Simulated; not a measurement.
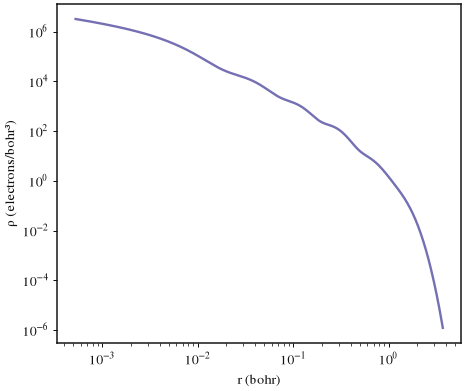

The Am¹²⁺ ion in the configuration [Xe] 4f14 5d10 5f1 6s2 6p2 (high spin). Level of theory: scalar-relativistic Kohn-Sham, LDA (Slater exchange, VWN5 correlation), spin-polarised, spherical densities, finite nucleus. Computed with the in-house radial solver.

The plot shows the electron density ρ(r) on a logarithmic scale.

Question: Describe it and give its main numbers.

Answer: The density falls from 3.2×10⁶ electrons/bohr³ at the inner end (r = 0.00053 bohr) to 0.001 at r = 2.55 bohr, a common measure of the size of an atom or ion. The steps in the slope mark the shells; the radial density has its minima at 0.016, 0.071 and 0.20 bohr.

The run behind this took 0.3 s (wall time) on one thread (processor not recorded).
